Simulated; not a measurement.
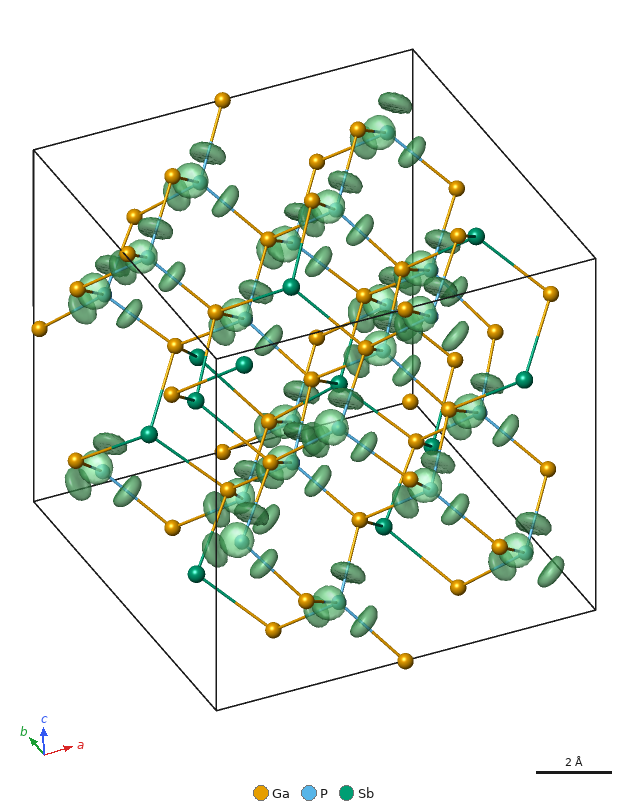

Figure. Ga₃₂Sb₁₁P₂₁. Isosurface of the electron localisation function at 0.85 (green), seen at an oblique angle. Only the valence region is drawn (cores and ρ < 0.01 e/Å³ removed). Sticks mark near contacts.

Space group P1; a generated structure, not necessarily the stable one.

Method: DFT PBEsol, scalar-relativistic, plane waves, PAW.

> What do the ELF domains correspond to?

The ELF exceeds this value in 84 lobes of the valence shell of P pointing towards Ga (polar bonds), counted in one cell of 64 atoms. Any copies at cell faces, edges or corners count once.

Values along some short contacts:
Ga–P (2.31 Å): the ELF peaks at about 0.90 in the valence shell of P, 0.8 Å from its nucleus, and is about 0.75 at the midpoint. Ga–Sb (2.54 Å): the ELF peaks at about 0.70 between the atoms.

Cost: the PBEsol cell relaxation behind this (64 atoms in its input) took 9.3 min of wall time on 8 threads of Intel Xeon Platinum 8259CL (Skylake/Cascade Lake), with a peak memory of 19 GiB. The host was shared, so the time is rough. The program was a development build.
